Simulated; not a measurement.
# Pair distribution of 56SiO₂–26Al₂O₃–18BaO (mol %) glass

A 56SiO₂–26Al₂O₃–18BaO (mol %) glass at 2.95 g/cm³. 114 atoms were melted at 4000 K with the pair potential of Pedone and co-workers (2006) and cooled to 300 K at 20 K/ps. After that cell and atoms were relaxed with RPBE, which took the density from 3.22 to 2.95 g/cm³. g(r) compares the number of pairs at each distance with that of a uniform spread of atoms; distances are smeared by 0.07 Å. Other pairs aren't drawn.

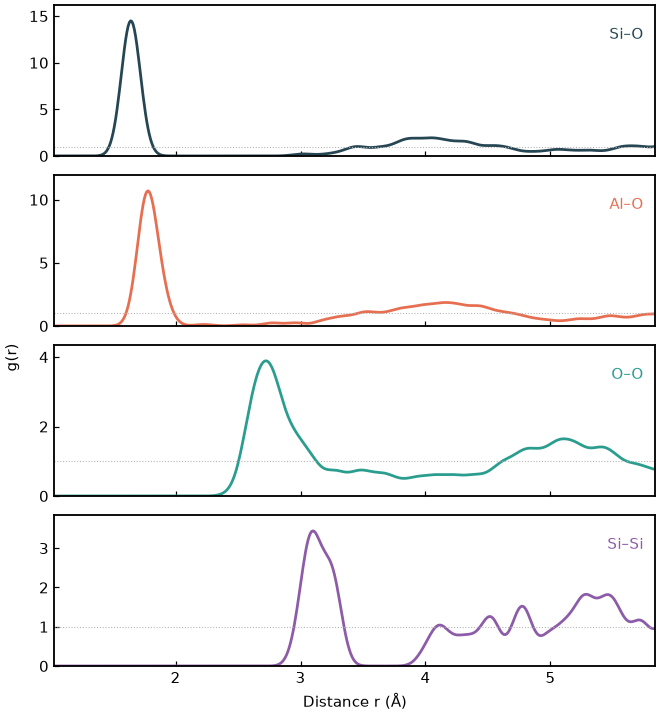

The Si–O bonds average 1.65 Å, with a spread of 0.03 Å, and no Si–O pair lies between 1.74 and 2.97 Å, so neighbours can be counted without a choice of cutoff: every Si atom has four. The first O–O peak is at 2.72 Å, 1.65 times the bond length; in a regular tetrahedron the edge is 1.63 times the distance from the centre to a corner. The Al–O bonds average 1.80 Å, with a spread of 0.07 Å. Any cutoff between 2.23 and 2.54 Å counts the same neighbours: 4.06 for each Al atom on average. The curves end at 5.8 Å, half the width of the periodic box.

Unless a measurement is named, the values are calculated.

Cost of the run (cell relaxation, RPBE, Ba6Al18Si19O71, 114 atoms, k-mesh 1×1×1, cutoff 420 eV): 5.7 min of wall time on 4 threads of Intel Xeon Platinum 8223CL at 3.00GHz (Skylake/Cascade Lake), shared host.
